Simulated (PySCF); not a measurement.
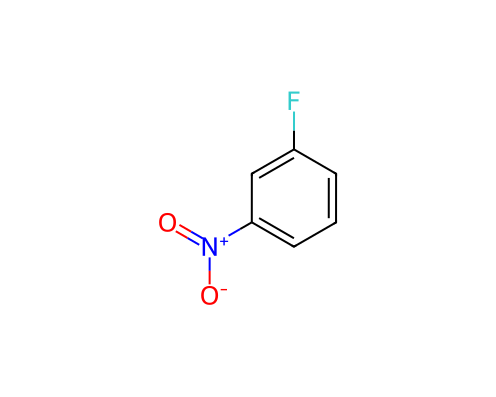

A structural formula.

Question: Transcribe the drawing into SMILES.

Answer: O=[N+]([O-])c1cccc(F)c1

Question: What is the molecular formula?

Answer: C6H4FNO2.

Question: An optimisation with PBE0-D3(BJ)/def2-SVP gave a structure of which point group?

Answer: Cs. Other conformers may differ.

More results for the same structure follow; atom numbers are the same in all pictures, views and colours differ. Computed geometry: PBE0-D3(BJ)/def2-SVP optimisation. No frequency run is at hand to confirm it as a minimum.

## Geometry

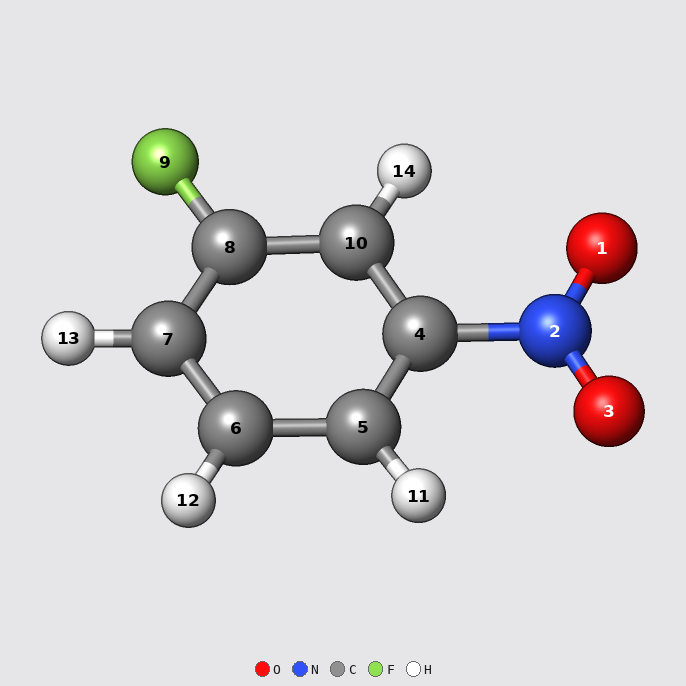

No frequency run is at hand to confirm it as a minimum.

Which atoms are bonded, and how long are the bonds?

```csv
bond,length (Å),order
O1–N2,1.210,delocalised
N2–O3,1.210,delocalised
N2–C4,1.472,single
C4–C5,1.390,aromatic
C4–C10,1.390,aromatic
C5–C6,1.393,aromatic
C5–H11,1.089,single
C6–C7,1.393,aromatic
C6–H12,1.092,single
C7–C8,1.392,aromatic
C7–H13,1.091,single
C8–F9,1.327,single
C8–C10,1.388,aromatic
C10–H14,1.089,single
```

## Electronic properties

No frequency run is at hand to confirm it as a minimum. Method: PBE0/def2-SVPD, gas phase (PySCF 2.14.0). Excitations: vertical, linear response.

Predict the main results.

- dipole moment: 4.01 D
- HOMO energy (Kohn–Sham orbital): −8.09 eV
- LUMO energy (Kohn–Sham orbital): −2.84 eV
- HOMO–LUMO gap: 5.25 eV
- mean static polarisability: 85.6 bohr³
- lowest vertical singlet excitation: 4.00 eV
- its oscillator strength: 0.000
- brightest of the 6 lowest singlets: 4.98 eV
- its oscillator strength: 0.18

## Charges

The questions are on IAO charges. No frequency run is at hand to confirm it as a minimum. Properties computed with PBE0/pcSseg-1 in chloroform (IEF-PCM) (PySCF 2.14.0).

List the IAO charges.

| atom | value (e) |
| --- | --- |
| O1 | −0.40 |
| N2 | 0.58 |
| O3 | −0.39 |
| C4 | 0.03 |
| C5 | −0.15 |
| C6 | −0.13 |
| C7 | −0.17 |
| C8 | 0.30 |
| F9 | −0.26 |
| C10 | −0.18 |
| H11 | 0.19 |
| H12 | 0.18 |
| H13 | 0.19 |
| H14 | 0.20 |

## Quadrupole coupling

No frequency run is at hand to confirm it as a minimum. Electric field gradients from the ground-state density, PBE0/pcSseg-1 in chloroform (IEF-PCM) (PySCF 2.14.0), non-relativistic apart from any core potentials.

Give the largest field-gradient component, the quadrupole coupling constant and the asymmetry for 17O at O1 (Q = −25.6 mb), 14N at N2 (Q = 20.44 mb), 17O at O3 (Q = −25.6 mb), 2H at H11 (Q = 2.86 mb), 2H at H12 (Q = 2.86 mb).

```csv
atom,V_zz (a.u.),e²qQ/h (MHz),η
O1,−2.306,13.87,0.58
N2,−0.273,−1.31,0.65
O3,−2.309,13.89,0.58
H11,0.301,0.202,0.04
H12,0.298,0.201,0.07
```

## NMR shielding

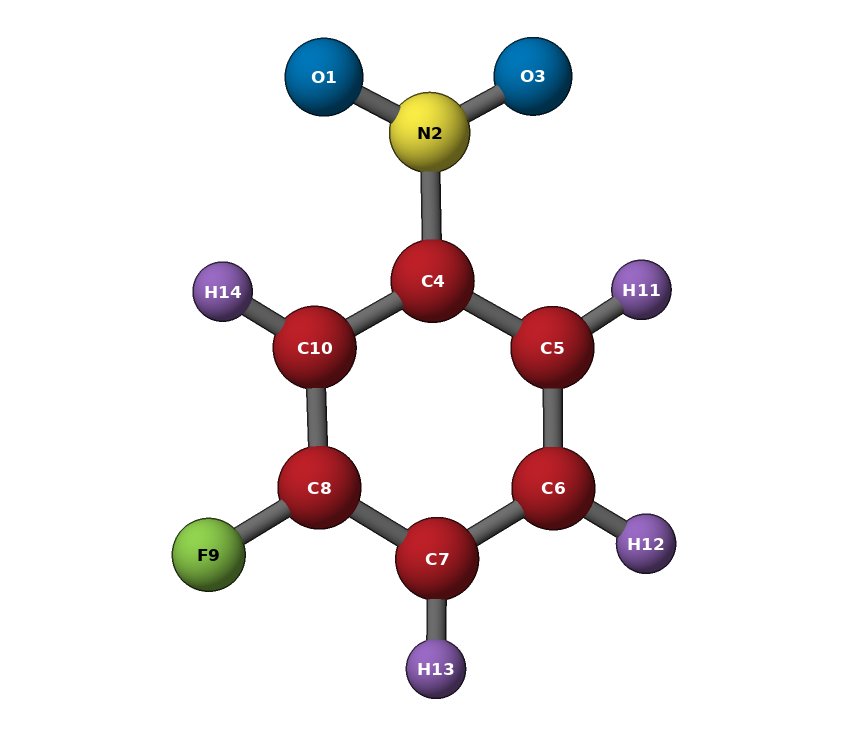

No frequency run is at hand to confirm it as a minimum. Level of theory: GIAO WP04/pcSseg-1 NMR shielding, non-relativistic, IEF-PCM chloroform (PySCF 2.14.0). Principal shieldings σ11 ≤ σ22 ≤ σ33, span Ω = σ33 − σ11, skew κ = 3(σiso − σ22)/Ω.

Give the shielding tensors of the N atoms.

| atom | σ11 | σ22 | σ33 | σiso | Ω | κ |
| --- | --- | --- | --- | --- | --- | --- |
| N2 | −280.2 | −192.2 | 33.1 | −146.4 | 313.4 | 0.44 |

Shieldings and span in ppm.

Wall-clock times with 14 atoms in the input: WP04/pcSseg-1 NMR shielding, 39 s; PBE0/pcSseg-1 NMR shielding, 79 s; TDDFT PBE0/def2-SVPD, 88 s; PBE0-D3(BJ)/def2-SVP geometry optimisation, 3.1 min. They ran on one thread of Intel Xeon Platinum 8259CL. This isn't a like-for-like benchmark. The hosts were shared with other jobs.
